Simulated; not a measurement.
**GeCl2 (model cell, started as CdI2 type): phonon inputs changed**

Wanted: the effect of changed and faulty phonon settings on GeCl2 (model cell, started as CdI2 type).

Method: DFT PBEsol, scalar-relativistic, plane waves, PAW.

The structure was built from a prototype and need not be the compound's stable phase.

### Step 1. The starting structure

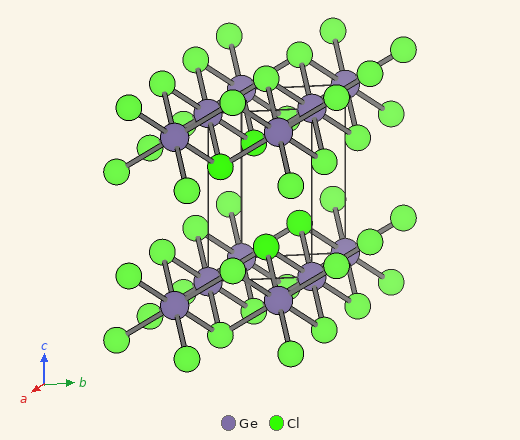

The starting structure, seen slightly off an axis (germanium purple, chlorine green). 2×1×1 cells are drawn. Some periodic images of atoms are drawn too.

### Step 2. Modes at Γ

The cell comes from relaxations at this level that are not shown. The zone centre comes first: it holds the modes that light can see, as far as symmetry allows. The response to a homogeneous field gives the Born charges and the dielectric tensor, and its change with displacement the Raman tensors.

Contents of input.yaml:

```yaml
crystal:
  lattice:
    - [3.8520090793, 0.0, 0.0]
    - [-1.9260045396, 3.3359377183, 0.0]
    - [0.0, 0.0, 6.293730571]
  atoms:
    - { symbol: Ge, position: [0.0, 0.0, 0.0] }
    - { symbol: Cl, position: [0.3333333333, 0.6666666667, 0.2331499214] }
    - { symbol: Cl, position: [0.6666666667, 0.3333333333, 0.7668500786] }
kpoints:
  mp_grid: { grid: [9, 9, 4] }
hamiltonian:
  xc: pbesol
scf:
  occupations: { method: fixed }
output:
  eigenvalues: true
phonons:
  method: dfpt
  dielectric: true
  rigid_motions: translations
  raman: true
```

Launch:

```bash
> dft run input.yaml --threads 4 --pin off --max-ram 7168MiB --backend cpu --events-out ev --progress --plain --runs-dir out
```

Numbers of over 12 decimals in the logs are rounded to 6 here.

What it wrote:

```text
Engine: dft, aarch64-unknown-linux-gnu
Pseudopotentials: kind: paw
Pseudopotential: Ge, paw, valence charge 14, recommended cutoff 420 eV (normal), Ge.paw
Pseudopotential: Cl, paw, valence charge 7, recommended cutoff 420 eV (normal), Cl.paw
Functional definition: PBEsol
  exchange = pbesol_x
  correlation = pbesol_c
Crystal: 3 atoms, lattice volume = 80.875 Å³
Basis set: ecut = 420 eV, 1581 PW (Γ), exchange–correlation on 54×54×90 points (8 copies of the dense FFT grid, shifted against one another)
Bands: 18, of which v1, the nominal top of the filled ones, is band 14 counted from 1 (13 counted from 0)
Symmetry: 12 space group operations
k-points: 95 of 324 (irreducible under 2 space group operations, time reversal used)
Non-local potential: Ge, projectors of the file, l = 0: 2, l = 1: 2, l = 2: 3, l = 3: 1
Non-local potential: Cl, projectors of the file, l = 0: 2, l = 1: 2, l = 2: 2
PAW form: soft (Blöchl's): semilocal exchange-correlation on the pseudo side does not see the compensation charge
PAW frozen core: Ge, regenerated for the run's functional, and the local potential with it (the file was generated under x = pbe(κ = 0.804, μ = 0.219515), c = pbe(β = 0.066725))
PAW frozen core: Cl, regenerated for the run's functional, and the local potential with it (the file was generated under x = pbe(κ = 0.804, μ = 0.219515), c = pbe(β = 0.066725))
PAW one-centre angular grid: Ge, 590 points (default); XC on 64 Gauss nodes
PAW one-centre angular grid: Cl, 110 points (default); XC on 64 Gauss nodes
Initial density: superposition of atomic densities (neutral atoms: chi_scale 0, normalization atom), corrected by the library's trained network
Initial wavefunctions: pseudopotential atomic-orbital guess
Functional: x = pbesol(κ = 0.804, μ = 0.123457), c = pbesol(β = 0.046)
SCF iter   1: F=—  HF=-6377.374091 eV  |F-HF|=—  |Δ(HF+E_count)|=         —  Δρ=3.34e-3  dr2=1.51e-2  ethr=1.77e-3  ⟨swp⟩=4.4  Hψ=7225  notcnv=0  defer=96
preconditioner: auto → Resta (q_TF=auto, 2.286 Å⁻¹)  ε∞=3.8  [insulator: Δε(μ)=2.298 eV  Ē_g=10.533 eV  n_scr=22 (ndim 8)  ℏωp=17.5 eV  f_vac=0.151  ε∞_Penn≈3.8]
SCF iter   2: F=—  HF=-6377.369090 eV  |F-HF|=—  |Δ(HF+E_count)|=   5.00e-3  Δρ=1.20e-3  dr2=1.45e-3  ethr=5.40e-5  ⟨swp⟩=2.3  Hψ=3238  notcnv=0  defer=187
SCF iter   3: F=—  HF=-6377.369095 eV  |F-HF|=—  |Δ(HF+E_count)|=   4.36e-6  Δρ=3.80e-4  dr2=9.40e-5  ethr=5.19e-6  ⟨swp⟩=3.0  Hψ=3233  notcnv=0  defer=187
SCF iter   4: F=—  HF=-6377.369179 eV  |F-HF|=—  |Δ(HF+E_count)|=   8.41e-5  Δρ=1.50e-4  dr2=1.84e-5  ethr=3.36e-7  ⟨swp⟩=2.0  Hψ=3037  notcnv=0  defer=151
SCF iter   5: F=—  HF=-6377.369193 eV  |F-HF|=—  |Δ(HF+E_count)|=   1.37e-5  Δρ=4.41e-5  dr2=2.86e-6  ethr=6.56e-8  ⟨swp⟩=2.0  Hψ=3037  notcnv=0  defer=26
SCF iter   6: F=—  HF=-6377.369199 eV  |F-HF|=—  |Δ(HF+E_count)|=   6.70e-6  Δρ=2.04e-5  dr2=5.48e-7  ethr=1.02e-8  ⟨swp⟩=3.0  Hψ=3069  notcnv=0  defer=23
SCF iter   7: F=—  HF=-6377.369199 eV  |F-HF|=—  |Δ(HF+E_count)|=   9.30e-8  Δρ=4.49e-6  dr2=2.85e-8  ethr=1.96e-9  ⟨swp⟩=2.6  Hψ=2727  notcnv=0  defer=30
SCF iter   8: F=—  HF=-6377.369199 eV  |F-HF|=—  |Δ(HF+E_count)|=   6.51e-8  Δρ=1.42e-6  dr2=2.81e-9  ethr=1.02e-10  ⟨swp⟩=2.9  Hψ=2993  notcnv=0  defer=34
SCF iter   9: F=-6377.369199 eV  HF=-6377.369199 eV  |F-HF|=9.82e-11  |Δ(HF+E_count)|=   5.18e-9  Δρ=2.63e-7  dr2=9.06e-11  ethr=1.00e-12  ⟨swp⟩=7.5  Hψ=11543  notcnv=0
SCF 1 converged in 9 iterations: F = -6377.369199 eV  dr2 = 9.06e-11
  greatest PAW one-centre occupation: 0.999 electrons in one spin orbital (limit 2), on the Ge atom at site 0 (counted from 0), in its partial waves of l = 2
NSCF: frozen V_eff on 4 k-points
DFPT response loops at Γ: preconditioner auto → none (the input reference at scf.mixing.eps_inf says where Resta's filter doesn't serve); β = 0.50; Broyden in place of MSR1
── the response to a field inside a basis, on 10×10×6 k-points: an SCF that follows is theirs, and a resumed run solves both again ──
Bands: 15, of which v1, the nominal top of the filled ones, is band 14 counted from 1 (13 counted from 0)
k-points: 165 of 600 (irreducible under 4 space group operations)
Initial density: handed on by an earlier stage of this run
Initial wavefunctions: pseudopotential atomic-orbital guess (no wavefunctions were taken with the density)
Eigensolver: Dense (165 Hₖ)
SCF iter   1: F=—  HF=-6377.365490 eV  |F-HF|=—  |Δ(HF+E_count)|=         —  Δρ=1.19e-4  dr2=2.21e-6  ethr=1.00e-1
preconditioner: auto → Resta (q_TF=auto, 2.286 Å⁻¹)  ε∞=4.6  [insulator: Δε(μ)=2.477 eV  Ē_g=9.176 eV  n_scr=22 (ndim 8)  ℏωp=17.5 eV  f_vac=0.151  ε∞_Penn≈4.6]
SCF iter   2: F=—  HF=-6377.365489 eV  |F-HF|=—  |Δ(HF+E_count)|=   5.57e-7  Δρ=8.07e-5  dr2=1.75e-6  ethr=7.88e-9
SCF iter   3: F=—  HF=-6377.365490 eV  |F-HF|=—  |Δ(HF+E_count)|=   4.06e-7  Δρ=2.37e-5  dr2=1.38e-7  ethr=6.25e-9
SCF iter   4: F=—  HF=-6377.365490 eV  |F-HF|=—  |Δ(HF+E_count)|=   5.93e-8  Δρ=2.32e-6  dr2=3.14e-9  ethr=4.95e-10
SCF iter   5: F=—  HF=-6377.365490 eV  |F-HF|=—  |Δ(HF+E_count)|=   3.76e-9  Δρ=5.21e-7  dr2=3.51e-10  ethr=1.12e-11
SCF iter   6: F=-6377.365490 eV  HF=-6377.365490 eV  |F-HF|=6.64e-11  |Δ(HF+E_count)|=  1.62e-10  Δρ=1.74e-7  dr2=4.29e-11  ethr=1.25e-12
SCF 1 converged in 6 iterations: F = -6377.365490 eV  dr2 = 4.29e-11
DFPT response loops at Γ: mixed as the last ones told, above
DFPT response loops at Γ: mixed as the last ones told, above
SCF converged after 9 iterations
Free energy (F): -6377.369199 eV
Harris-Foulkes:  -6377.369199 eV  (|F-HF|=9.82e-11)
Internal energy: -6377.369199 eV  (E = F + TS)
E sigma→0 (E₀):  -6377.369199 eV
Fermi energy:    2.767099 eV
--- Per-component energies (eV) ---
  E_band       = -261.653445
  E_kinetic    = 428.578237
  E_local      = -3634.274988  (includes V_loc(G=0)·N_el)
  E_nonlocal   = 470.895185
  E_hartree    = 1535.241193
  E_xc         = -285.493764
  E_vxc        = -305.206586  (∫ρ·V_xc dr)
  E_paw        = -3254.090505  (= ΣΔE_a)
  E_vpaw       = -292.128081  (= ΣTr[D̂ρ^β])
  E_aug_tail   = 0.000513  (compensation charges beyond the density's cutoff)
  E_ewald      = -1639.299870
  E_core_change = 1.074800  (= ΣΔE_core)
  E_smearing   = -0.000000  (= −TS)
  E_closure    = 0.000000  (closes the sum)
  Σ components = -6377.369199   (vs F -6377.369199, Δ=0.00e0)
--- Band table (eV; the first three rows and the last of 95) ---
  k-point 0: bands = [... 10 lower, 0.7727, 0.7727, 1.1011, 1.7132, 5.2540, 6.7128, 6.7128, 10.2893]
  k-point 1: bands = [... 10 lower, 0.7036, 0.7992, 0.7992, 2.1187, 5.1882, 6.6791, 6.6791, 10.6028]
  k-point 2: bands = [... 10 lower, 0.6902, 0.8172, 0.8172, 2.3716, 5.1193, 6.6461, 6.6461, 11.1605]
  k-point 94: bands = [... 10 lower, -0.1712, 0.6665, 0.8688, 2.6187, 6.7614, 7.1432, 7.5295, 10.5727]
--- Phonons (Γ-DFPT): 4 representative perturbations + reference, on 95 of 324 k-points (Σ response iterations 14) ---
  k mesh reduced under 2 symmetry operations, with k and −k counted as one. Each operation leaves every solved perturbation unchanged. A smaller set is not considered because the run solves the response to a homogeneous field
  ASR residual: 2.060e-4 → 0.000e0 eV/Å²; symmetrization residual: 8.946e-6 eV/Å²
  ASR residual per site (eV/Å²): 1.34e-4 2.06e-4 2.06e-4
  Γ frequencies (cm⁻¹): 0.00 0.00 0.00 51.58 51.58 159.07 159.07 197.11 238.61
  ε∞ (high-frequency dielectric tensor):
        5.169115    -0.000000     0.000000
        0.000000     5.169115     0.000000
        0.000000     0.000000     3.074953
  ε⁰ (static dielectric tensor: ions relaxed, cell fixed):
      120.068260    -0.000000     0.000000
       -0.000000   120.068260     0.000000
        0.000000     0.000000     3.613762
  ε⁰ − ε∞ (ionic part):
      114.899144    -0.000000     0.000000
       -0.000000   114.899144     0.000000
        0.000000     0.000000     0.538810
  softest optical mode at Γ: 51.58 cm⁻¹; the repairs (sum rule, projections) moved no ω² at Γ by more than (1.48 cm⁻¹)²
  Born effective charges Z* (e; rows j = field, columns β = displacement):
    site 0:
         4.24559   -0.00000    0.00000
         0.00000    4.24559    0.00000
         0.00000    0.00000    1.34499
    site 1:
        -2.12279    0.00000   -0.00000
        -0.00000   -2.12279   -0.00000
        -0.00000   -0.00000   -0.67250
    site 2:
        -2.12279    0.00000   -0.00000
        -0.00000   -2.12279   -0.00000
        -0.00000   -0.00000   -0.67250
  Z* charge neutrality: 7.177e-4 e pre-enforcement
  solved inside a basis spanned on kpoints, on 10×10×6 k-points: ε∞ is read to err by 1.3e-2, Z* by 1.5e-2 e (field_mesh: kpoints solves on kpoints); Z* is corrected for what the basis lacks
  Raman tensors (in the event stream and the table raman_tensors.tsv): an entry may err by 1.8e-2 Å², one of the second-order susceptibility by 8.8e-21 pm/V (basis, points and sum rule); their sum over the sites missed zero by 1.776e-15 Å² ahead of its enforcement
  optical modes at Γ without the LO–TO term, one row a degenerate level:
      ω (cm⁻¹)  modes    IR ((D/Å)²/amu)  static Raman (Å⁴/amu)  depolarisation
         51.58      2            23.1819                 0.0000               —
        159.07      2             0.0000                16.8833           0.750
        197.11      1             0.0000                57.3696           0.215
        238.61      1             1.1633                 0.0000               —
  optical modes at Γ + LO–TO along q̂ = [1.0000, 0.0000, 0.0000]:
      ω (cm⁻¹)  modes    IR ((D/Å)²/amu)  static Raman (Å⁴/amu)  depolarisation
         51.58      1            11.5909                 0.0000               —
        159.07      2             0.0000                16.8833           0.750
        197.11      1             0.0000                57.3696           0.215
        238.61      1             1.1633                 0.0000               —
        248.59      1            11.5909                 0.0000               —
  optical modes at Γ + LO–TO along q̂ = [0.0000, 1.0000, 0.0000]:
      ω (cm⁻¹)  modes    IR ((D/Å)²/amu)  static Raman (Å⁴/amu)  depolarisation
         51.58      1            11.5909                 0.0000               —
        159.07      2             0.0000                16.8833           0.750
        197.11      1             0.0000                57.3696           0.215
        238.61      1             1.1633                 0.0000               —
        248.59      1            11.5909                 0.0000               —
  optical modes at Γ + LO–TO along q̂ = [0.0000, 0.0000, 1.0000]:
      ω (cm⁻¹)  modes    IR ((D/Å)²/amu)  static Raman (Å⁴/amu)  depolarisation
         51.58      2            23.1819                 0.0000               —
        159.07      2             0.0000                16.8833           0.750
        197.11      1             0.0000                57.3696           0.215
        258.68      1             1.1633                 0.0000               —
```

It took 5.1 min on 4 threads of Arm Neoverse V1, shared host; peak memory 1.9 GiB; 20 min of CPU time.

Reading the cycles: dr2 is the Hartree energy of the density residual (eV), the measure of convergence; HF is the Harris–Foulkes estimate of the energy, which meets the free energy F at convergence.

This step gave:

* gap on the k-mesh: 2.352 eV
* volume per atom: 26.96 Å³
* sum-rule residual before enforcement: 2.06e-4 eV/Å²
* miss of the charge sum rule: 7.18e-4 e
* estimated error of the dielectric tensor: 0.01334
* estimated error of the Born charges: 0.01485 e
* point group: -3m
* highest optical mode at the zone centre (no LO-TO term): 238.6 cm⁻¹
* lowest optical zone-centre mode: 51.58 cm⁻¹
* mean high-frequency dielectric constant: 4.471
* largest Born charge (third of the trace): 3.279 e
* mean static dielectric constant: 81.25
* top of the zone-centre spectrum with the field: 258.7 cm⁻¹

Without the LO-TO term. Patterns of degenerate modes are one choice out of their space. Modes at Γ, with each element's share of the kinetic energy:

```
mode  frequency (cm⁻¹)  symmetry  Ge %  Cl %
   1               0.0  acoustic    51    49
   2               0.0  acoustic    51    49
   3               0.0  acoustic    51    49
   4              51.6        Eu    49    51
   5              51.6        Eu    49    51
   6             159.1        Eg     0   100
   7             159.1        Eg     0   100
   8             197.1       A1g     0   100
   9             238.6       A2u    49    51
```

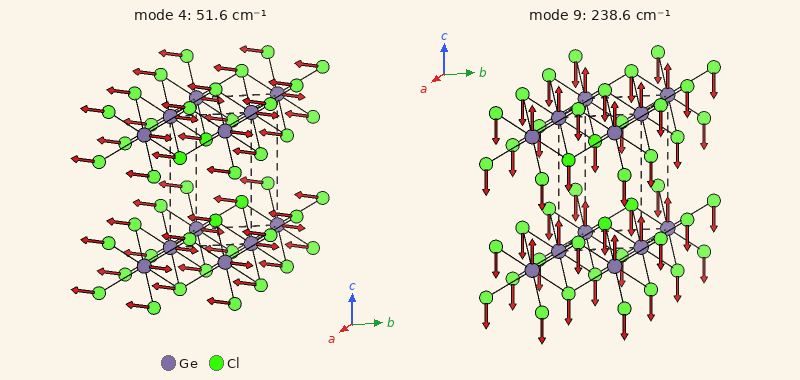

Displacement patterns of modes 4 and 9 at Γ; arrows are exaggerated. 2×1×1 cells are drawn. Some periodic images of atoms are drawn too.

Before it was imposed, the acoustic sum rule was missed by 2.1e-4 eV/Å² and the charge sum rule by 7.2e-4 e. Small misses are needed for a sound result but don't prove that mesh and cutoff are converged. The lowest optical mode is real, 51.6 cm⁻¹.

### Step 3. Phonons on a q mesh

Stability and thermal properties need the whole zone. Linear response on a 3×3×2 q mesh gives force constants as far as a supercell of that size would, and the tensors from the zone-centre run are typed in so that the long-range dipole term is interpolated apart.

input.yaml, the sections that differ from step 2:

```yaml
phonons:
  method: dfpt
  qmesh: [3, 3, 2]
  temperatures: { t_max: 1000, t_step: 50 }
  qpath:
    path:
      - [[0.0, 0.0, 0.0], [0.5, 0.0, 0.0], [0.33333333, 0.33333333, 0.0], [0.0, 0.0, 0.0], [0.0, 0.0, 0.5], [0.5, 0.0, 0.5], [0.33333333, 0.33333333, 0.5], [0.0, 0.0, 0.5]]
      - [[0.5, 0.0, 0.5], [0.5, 0.0, 0.0]]
      - [[0.33333333, 0.33333333, 0.5], [0.33333333, 0.33333333, 0.0]]
    npoints: 10
  non_analytic_term:
    high_frequency_dielectric_tensor: [[5.1691, 0.0, 0.0], [0.0, 5.1691, 0.0], [0.0, 0.0, 3.075]]
    born_effective_charges:
      - { species: Ge, tensor: [[4.2456, 0.0, 0.0], [0.0, 4.2456, 0.0], [0.0, 0.0, 1.345]] }
      - { species: Cl, tensor: [[-2.1228, 0.0, 0.0], [0.0, -2.1228, 0.0], [0.0, 0.0, -0.6725]] }
      - { species: Cl, tensor: [[-2.1228, 0.0, 0.0], [0.0, -2.1228, 0.0], [0.0, 0.0, -0.6725]] }
    source: "zone-centre run at this cell"
# crystal, kpoints, hamiltonian, scf, output: as in step 2
```

What it wrote:

```text
Warning: phonons: the dynamical matrix that this run interpolates holds no multipole term above the dipole-dipole one, and a site of this crystal is no centre of inversion, so its interpolated transverse optical and acoustic branches and sound speeds can stay off near Gamma, and the density of states and the thermodynamics with them. What a run solves at a wave vector of phonons.qpoints, Gamma apart, where the deck admits one, is free of this, and under fd what a larger phonons.supercell samples
[...]
Crystal: 3 atoms, lattice volume = 80.875 Å³
Basis set: ecut = 420 eV, 1581 PW (Γ), exchange–correlation on 54×54×90 points (8 copies of the dense FFT grid, shifted against one another)
Bands: 18, of which v1, the nominal top of the filled ones, is band 14 counted from 1 (13 counted from 0)
Symmetry: 12 space group operations
k-points: 43 of 324
[...]
SCF iter   1: F=—  HF=-6377.374193 eV  |F-HF|=—  |Δ(HF+E_count)|=         —  Δρ=3.33e-3  dr2=1.50e-2  ethr=1.77e-3  ⟨swp⟩=4.4  Hψ=3277  notcnv=0  defer=45
[...]
SCF iter  10: F=-6377.369199 eV  HF=-6377.369199 eV  |F-HF|=6.37e-12  |Δ(HF+E_count)|=  1.46e-10  Δρ=3.46e-8  dr2=1.20e-12  ethr=1.00e-12  ⟨swp⟩=9.2  Hψ=4581  notcnv=0
SCF 1 converged in 10 iterations: F = -6377.369199 eV  dr2 = 1.20e-12
[...]
NSCF: frozen V_eff on 43 k-points
[...]
DFPT response loops at q = (0, 0, 0) (fractional): preconditioner auto → none (the input reference at scf.mixing.eps_inf says where Resta's filter doesn't serve); β = 0.50; Broyden in place of MSR1
[...]
WARN: phonons: 15 modes above zero would be rigid motions if what is in doubt were free, and are counted in the zero-point energy, free energy, entropy and heat capacity. With what each adds to F at 1000 K, by the weight of its row in the mesh: 3.02 cm⁻¹ (-0.000 eV; rigid weight 1.000, of which rotation 0.000), 3.02 cm⁻¹ (-0.000 eV; rigid weight 1.000, of which rotation 0.000), 5.60 cm⁻¹ (-0.000 eV; rigid weight 1.000, of which rotation 0.000), 5.66 cm⁻¹ (-0.000 eV; rigid weight 0.999, of which rotation 0.000), 5.66 cm⁻¹ (-0.000 eV; rigid weight 0.999, of which rotation 0.000), 7.64 cm⁻¹ (-0.000 eV; [rest of the remark cut]
SCF converged after 10 iterations
Free energy (F): -6377.369199 eV
[...]
Internal energy: -6377.369199 eV  (E = F + TS)
E sigma→0 (E₀):  -6377.369199 eV
Fermi energy:    2.767100 eV
[...]
--- Band table (eV; the first three rows and the last of 43) ---
  k-point 0: bands = [... 10 lower, 0.7727, 0.7727, 1.1010, 1.7132, 5.2540, 6.7128, 6.7128, 10.2893]
  k-point 1: bands = [... 10 lower, 0.7036, 0.7992, 0.7992, 2.1187, 5.1882, 6.6791, 6.6791, 10.6028]
  k-point 2: bands = [... 10 lower, 0.6902, 0.8172, 0.8172, 2.3716, 5.1193, 6.6461, 6.6461, 11.1606]
  k-point 42: bands = [... 10 lower, -0.8340, 0.8658, 0.8658, 2.7671, 7.0480, 7.0480, 7.7252, 11.6616]
--- Phonons (Γ-DFPT): 4 representative perturbations + reference (Σ response iterations 14) ---
  ASR residual: 5.541e-5 → 0.000e0 eV/Å²; symmetrization residual: 4.152e-6 eV/Å²
  ASR residual per site (eV/Å²): 5.54e-5 4.04e-5 4.04e-5
  Γ frequencies (cm⁻¹): 0.00 0.00 0.00 51.58 51.58 159.07 159.07 197.11 238.61
--- Phonons (arbitrary-q DFPT): 6 irreducible q on the 3×3×2 mesh ---
  q = [0.0000, 0.0000, 0.0000] (star 1, of the zone-centre solve; hermiticity 1.11e-6, symmetrization 8.58e-11): -0.00 -0.00 -0.00 51.58 51.58 159.07 159.07 197.11 238.61
  q = [0.0000, 0.0000, -0.5000] (star 1, 4 solved perturbations in 276 linear systems a pass and spin channel, the states on 95 of 324 k-point pairs; hermiticity 9.69e-7, symmetrization 1.26e-9): 9.26 9.26 18.19 55.26 55.26 158.37 158.37 195.71 259.25
  q = [0.0000, 0.3333, 0.0000] (star 6, 6 solved perturbations on 180 of 324 k-point pairs; hermiticity 1.12e-6, symmetrization 1.01e-10): -37.64 15.09 62.18 75.99 98.59 150.55 182.22 192.74 234.91
[...]
sum rule: each row above includes the acoustic sum rule's correction from the zone centre's row sums; it moved no ω² by more than (0.56 cm⁻¹)²
  mesh force constants: q→R imaginary residual 0.00e0; ASR residual 5.541e-5 → 0.000e0 eV/Å²; symmetrization residual 3.109e-15 eV/Å²
  interpolated dispersion: 94 rows × 9 modes
  density of states and harmonic sums: on the 18×18×10 q-mesh, interpolated from the force constants of a 3×3×2 supercell (with the dipole–dipole term of supplied tensors)
  largest difference from the sums on the solved wave vectors: F 9.05e-3 eV, S 3.81e-5 and C_V 2.15e-5 eV/K
  zero-point energy: 0.064623 eV/cell   skipped modes (ω ≤ 0): 267, of them read as no rigid motion or as one in doubt: 264 (8.043e-1 modes/cell left out, lowest -88.88 cm⁻¹)   rigid motions above zero, counted: 15   left out of the sums: 8.95e-2 of the cell's modes: C_V's classical limit lies that fraction below 3 k_B per atom; for a crystal, a wire or a layer, F and S can be off by more, and a phonons.interpolated_qmesh denser along its periods is the remedy for the sampling
```

Wall time 2.3 min (4 threads); peak memory 0.9 GiB.

Numbers from this step:

```yaml
sum_rule_residual_before_enforcement: 5.54e-5 eV/Å²
lowest_frequency_on_the_path: -88.88 cm⁻¹
highest_frequency_on_the_path_or_at_a_solved_wavevector: 259.2 cm⁻¹
lowest_mode_on_the_q_mesh_acoustic_modes_at_gamma_apart: -79.92 cm⁻¹
```

Frequencies (cm⁻¹) solved at each irreducible wavevector; negative means imaginary. Frequencies by wavevector, by row:

```
q in reciprocal lattice units  star  mode 1  mode 2  mode 3  mode 4  mode 5  mode 6  mode 7  mode 8  mode 9
                        0 0 0     1       0       0       0    51.6    51.6   159.1   159.1   197.1   238.6
                     0 0 -0.5     1     9.3     9.3    18.2    55.3    55.3   158.4   158.4   195.7   259.2
                   0 0.3333 0     6   -37.6    15.1    62.2      76    98.6   150.6   182.2   192.7   234.9
                0 0.3333 -0.5     6   -40.9    10.6      62    77.2    97.6     151   184.5   192.7   225.7
              0.3333 0.3333 0     2   -79.9    63.3   100.5   100.5   121.3   121.3   181.2   181.2   195.2
           0.3333 0.3333 -0.5     2   -77.5    64.5   102.6   102.6   122.6   122.6   181.4   181.4   194.7
```

Symmetry leaves 6 wavevectors to solve. The lowest mode among them, the acoustic zeros apart, lies at q = (0.333, 0.333, 0) and is imaginary, 79.9i cm⁻¹, so the energy falls along it. Between them the interpolated path dips to 89i cm⁻¹.

(Part 1 of 3 ends here.)

[Logs are printed without paths, hosts, clocks, repeated set-up lines and the standing remarks that a program may print on its own settings, such as how far it seeks lower states.]

[Hosts, paths, dates, database ids (printed as entryN), source tags and the programs' standing remarks are cut or masked in the printed files.]
